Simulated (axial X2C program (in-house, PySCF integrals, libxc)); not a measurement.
# RfSi⁻: relativistic diatomic calculation

System: RfSi⁻, single determinant with Ω = 7/2 (not the lowest found). The distance is the PBE0 minimum at charge −1.
Method: expectation values, HF and Kohn-Sham, two-component X2C with atomic mean-field Coulomb and Gaunt terms, Rf dyall-acv3z, Si dyall-av3z (cores contracted) (axial X2C program (in-house, PySCF integrals, libxc)).

### Input
```
{"zs": [104, 14], "q": -1, "bas": ["dyall-acv3z", "dyall-av3z"], "r0": 2.73, "levels": ["PBE0", "HF", "LDA", "BP86", "PBE"], "nst": 3}
```

The line is the task of a batch: nuclear charges, charge, bases, the levels to run, a first guess of the distance and further settings. This report covers the levels named above. The log is that of the reference distance, started from orbitals converged before.

Hardware: 1 thread of Intel Xeon (Granite Rapids), 144 GiB of memory available, shared host.

Launched within a batch (the task file carries these settings):
```bash
python <driver script> task.json out
```

### The program's output
```
two-component X2C + atomic mean field  PBE0
basis functions 293  fitting functions 1357  grid points 5083
iter        total energy     max residual
   1     -38929.561973780     1.00e-05
   2     -38929.561973807     1.10e-05
   3     -38929.561973813     5.38e-06
   4     -38929.561973825     3.01e-06
   5     -38929.561973828     1.81e-06
   6     -38929.561973828     1.34e-06
converged
one-electron -53164.72775495  Coulomb 14621.95387041  exact exchange -156.81730494  xc functional -482.76778858  nuclear repulsion 300.38285345  atomic mean-field constant -47.58584923
```

### Expectation values by level of theory

| quantity | PBE0 | HF | LDA | BP86 | PBE |
| --- | --- | --- | --- | --- | --- |
| effective field for an electron dipole moment (GV/cm) | 91.6 | 202 | 26.1 | 39.8 | 44.2 |
| field gradient at the first nucleus (a.u.) | −8.66 | −10.4 | −6.86 | −7.42 | −7.55 |
| field gradient at the second nucleus (a.u.) | −1.38 | −1.44 | −1.05 | −1.25 | −1.28 |
| A∥/gI, first nucleus (MHz) | 444 | 1040 | 245 | 316 | 262 |
| A∥/gI, second nucleus (MHz) | −35.0 | −38.6 | −26.4 | −30.6 | −34.2 |

Each column comes from one determinant with 3 or more unpaired spinors, which can mix states, in a basis with contracted cores. The levels disagree widely: the effective field runs from 26.1 to 202 GV/cm and A∥/gI at the first nucleus runs from 245 to 1040 MHz. They may not all have settled in the same state, and these values aren't reliable properties of the molecule.

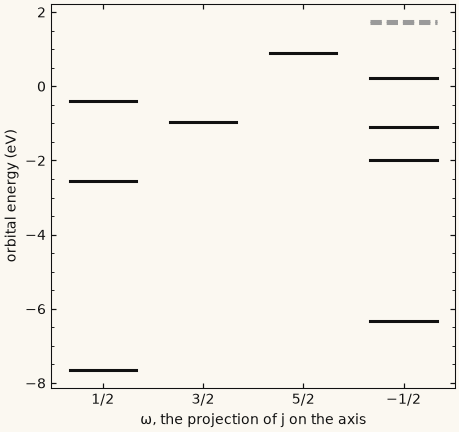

*Orbital energies (PBE0) near the frontier at 2.56 Å, filled (solid) and empty (dashed).*

The highest filled spinor (5/2; 94 % Rf d, 4 % Si d) lies at 0.90 eV, the lowest empty one (−1/2; 86 % Rf p, 7 % Rf s) at 1.71 eV. A filled level above zero is held only by the finite basis .

### Summary

- outcome: converged; the levels of theory disagree widely; a filled level lies above zero
- wall time: 9 s
- peak memory: 0.6 GiB

### Remarks

The highest filled level (PBE0, up to 0.90 eV) lies above zero. That is common for anions, where the functional's self-interaction leaves the outer electrons unbound; only the finite basis holds them, so such levels depend on it.
